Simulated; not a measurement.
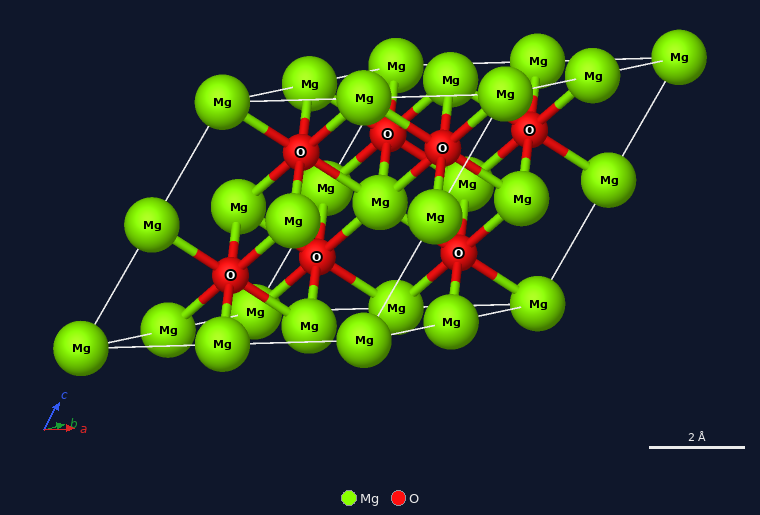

*The input geometry (ball-and-stick view of the reduced cell, seen at an oblique angle). An atom can appear more than once, as a periodic image.*

Near neighbours in the periodic cell (some may lie outside the picture): Mg has 5 O at 2.13 to 2.14 Å; Mg has 6 O at 2.14 Å; O has 6 Mg at 2.13 to 2.14 Å.

## Single-point calculation of Mg8O7

The run: single-point calculation of Mg8O7 (15 atoms in the cell). Method and program: DFT, PBE, plane waves, PAW.

The structure was built on a prototype by a generator; it need not be a known phase.

Input
```yaml
crystal:
  lattice:
    - [-4.275172, 4.275081, 0.001177]
    - [0.0009, 4.274803, -4.274667]
    - [-4.275764, -0.00177, -4.275537]
  atoms:
    - { symbol: Mg, position: [0.0010498723, 0.9997291667, 0.498041063] }
    - { symbol: Mg, position: [0.0011322785, 0.5013607268, 0.4979618811] }
    - { symbol: Mg, position: [0.001033272, 0.9997299423, 0.9996872242] }
    - { symbol: Mg, position: [0.0001812218, 0.5005965048, 0.9988642089] }
    - { symbol: Mg, position: [0.5002447731, 0.0006138905, 0.4987053424] }
    - { symbol: Mg, position: [0.4993771824, 0.5014833981, 0.4978969905] }
    - { symbol: Mg, position: [0.4993960356, 0.9996541658, 0.9995784967] }
    - { symbol: Mg, position: [0.4992750085, 0.5014828482, 0.9997075034] }
    - { symbol: O, position: [0.2501163574, 0.7505865784, 0.7488595832] }
    - { symbol: O, position: [0.2501244409, 0.2506191521, 0.7488009577] }
    - { symbol: O, position: [0.2500900445, 0.7506617774, 0.2487962225] }
    - { symbol: O, position: [0.2501152524, 0.250584012, 0.2488134078] }
    - { symbol: O, position: [0.7500657981, 0.750602425, 0.7487882204] }
    - { symbol: O, position: [0.7500730798, 0.750614633, 0.2488017826] }
    - { symbol: O, position: [0.7499825186, 0.2507037489, 0.2488178522] }
basis:
  ecutwfc: "520 ev"
kpoints:
  mp_grid: { grid: [5, 5, 5] }
hamiltonian:
  xc: pbe
scf:
  occupations: { method: gaussian, width: 0.02 }
  max_iter: 100
output:
  forces: true
  eigenvalues: true
  stress: true
```

Launched with:
```bash
dft run input.yaml --threads 4 --pin off --max-ram 9216MiB --backend cpu --events-out ev --progress --plain --runs-dir out
```

What the program printed
```
Error: YAML parse error: error: line 23 column 12: unknown unit factor `ev` — a unit is read by its exact case: `eV` is a unit here, `ev` is not
  --> <input>:23:12
   |
21 |     - { symbol: O, position: [0.7499825186, 0.2507037489, 0.2488178522] }
22 | basis:
23 |   ecutwfc: "520 ev"
   |            ^ unknown unit factor `ev` — a unit is read by its exact case: `eV` is a unit here, `ev` is not
24 | kpoints:
25 |   mp_grid: { grid: [5, 5, 5] }
   |
```

What the run reported

| quantity | value |
| --- | --- |
| outcome | refused by the program |
| space group (tolerance 0.01 Å) | Fm-3m (225) |
| hardware | 4 threads of Intel Xeon (Sapphire Rapids), 32 GiB of memory available, shared host |

What went wrong

This input holds a deliberate fault: a cutoff in the wrong unit (`basis.ecutwfc`). The program refused the input: “YAML parse error: error: line 23 column 12: unknown unit factor `ev` — a unit is read by its exact case: `eV` is a unit here, `ev` is not --> <input>:23:12 | 21 | - { symbol: O, position: [0.7499825186, 0.2507037489, 0.2488178522] } 22 | basis: 23 | ecutwfc: "520 ev" | ^ unknown unit factor `ev` — a unit is read by …”

Cost: the run behind this (15 atoms in its input) lasted 0.03 s of wall time on 4 threads of Intel Xeon Platinum 8488C (Sapphire Rapids). The machine was shared, and the program was a development build.
